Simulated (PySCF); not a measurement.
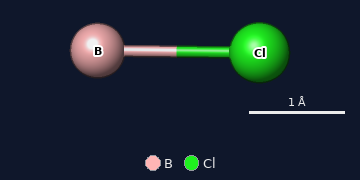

*The structure (ball-and-stick view, seen on its broad side).*

Bond lengths as drawn: B–Cl 1.72 Å.

## BCl: NMR shielding calculation

System: BCl.
Method: GIAO PBE0/pcSseg-1 NMR shielding, non-relativistic, IEF-PCM methanol (PySCF 2.14.0).

The geometry comes from this level: PBE0-D3(BJ)/def2-SVP. It belongs to a series of runs on one base structure; here: solvent methanol.

The input:
```
{"job": {"kind": "nmr", "xc": "PBE0", "basis": "pcSseg-1", "solvent": "methanol", "pop": false}, "charge": 0, "multiplicity": 1}
B      0.858514    -0.001933    -0.001215
Cl    -0.860857     0.005686    -0.010357
```

The first line tells a small driver script what to run in PySCF; the rest is the geometry in Å.

What the program printed:
```
coarse grid: 2712 points
cycle   1  E = -484.7503761354  dE =  9.750e-02  |g| = 1.603e-01  |ddm| = 1.293e+00
cycle   2  E = -484.7464629776  dE =  3.913e-03  |g| = 2.072e-01  |ddm| = 3.549e-01
cycle   3  E = -484.7591711076  dE = -1.271e-02  |g| = 1.013e-02  |ddm| = 2.090e-01
cycle   4  E = -484.7591886097  dE = -1.750e-05  |g| = 1.831e-03  |ddm| = 1.405e-02
cycle   5  E = -484.7591900880  dE = -1.478e-06  |g| = 5.633e-04  |ddm| = 4.432e-03
final grid: 22960 points
cycle   6  E = -484.7684613140  dE = -9.065e-06  |g| = 2.495e-03  |ddm| = 9.597e-03
cycle   7  E = -484.7684617934  dE = -4.795e-07  |g| = 1.191e-03  |ddm| = 3.904e-03
cycle   8  E = -484.7684621075  dE = -3.141e-07  |g| = 4.033e-04  |ddm| = 1.641e-03
cycle   9  E = -484.7684621524  dE = -4.489e-08  |g| = 6.175e-05  |ddm| = 4.185e-04
cycle  10  E = -484.7684621534  dE = -1.033e-09  |g| = 6.420e-06  |ddm| = 7.325e-05
cycle  11  E = -484.7684621534  dE = -1.444e-11  |g| = 5.905e-07  |ddm| = 9.897e-06
```

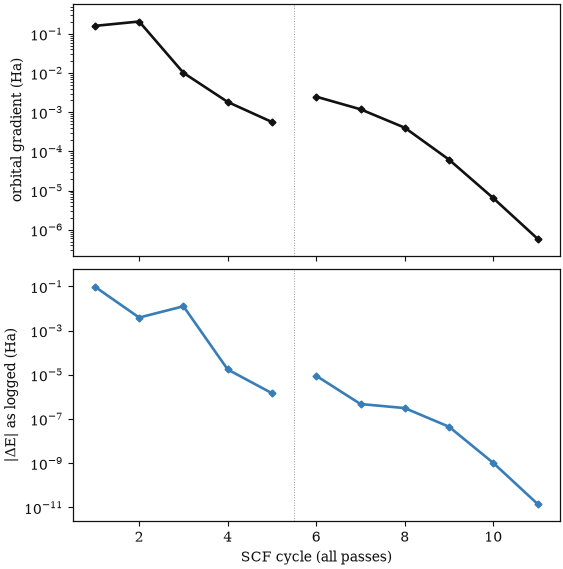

*Convergence of the self-consistent field: orbital gradient and size of the energy change against the SCF cycle. The dotted line marks the change from a coarse to the final integration grid.*

The first 5 cycles use a coarse grid, the final grid takes over at cycle 6, and the field converges after 11 cycles in all.

```
converged SCF energy = -484.7684621534

GIAO shielding tensors (ppm)
atom      isotropic    diamagn.    paramagn.     s11        s22        s33       span
  0 B      -24.077     195.061    -219.138   -141.936   -141.936    211.640    353.575
  1 Cl     251.826    1148.587    -896.761   -196.981   -196.981   1149.441   1346.422
```

Results in brief:

```tsv
quantity	value
outcome	converged
total energy	−484.768462 hartree
HOMO	−7.55 eV
LUMO	−1.80 eV
dipole moment	1.73 D
isotropic shielding, B	−24.1 ppm
isotropic shielding, Cl	251.8 ppm
hardware	1 CPU thread, shared host
peak memory	0.27 GiB
```

Run time: the PBE0/pcSseg-1 NMR shielding run behind this (2 atoms in its input) took 0.5 s of wall time on one thread (processor not recorded).
